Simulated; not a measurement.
# The crystal structure of AgBr

AgBr, hexagonal, space group P6₃/mmc (No. 194), a = 4.269 Å and c = 6.356 Å. Cell and atoms were relaxed with PBE.

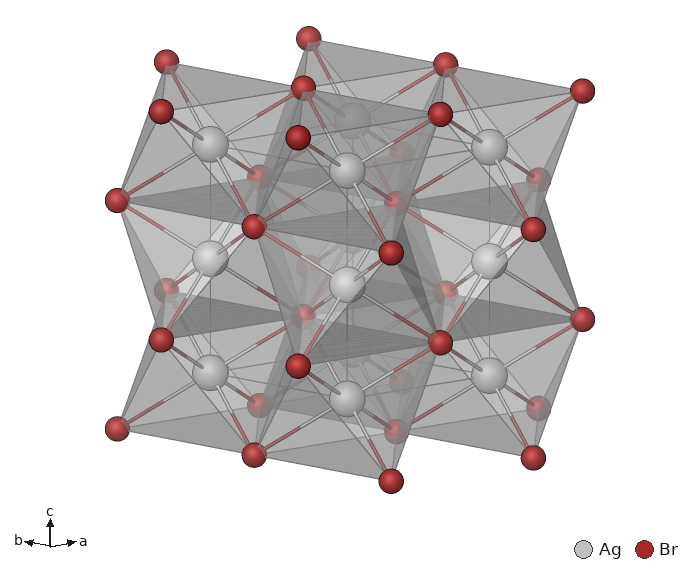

The Ag atoms sit inside the shaded polyhedra. The frame is the conventional cell. Atoms beyond the cell are drawn where they complete the neighbours of those inside.

Each Ag has six Br neighbours, 2.93 Å away, at the corners of an octahedron. The AgBr₆ octahedra share faces, edges and corners with one another. Each Br is bound to six Ag. Taken together, the bonds run through the whole crystal in three dimensions.

The conventional cell holds 2 formula units in 100.3 Å³, which makes a density of 6.22 g/cm³. This arrangement was built for the calculation; it isn't taken from a measured crystal.

Run time: 5.7 s on 4 threads of Arm Neoverse V2, shared host (cell relaxation, PBE, AgBr, 4 atoms, k-mesh 6×6×4, cutoff 420 eV).
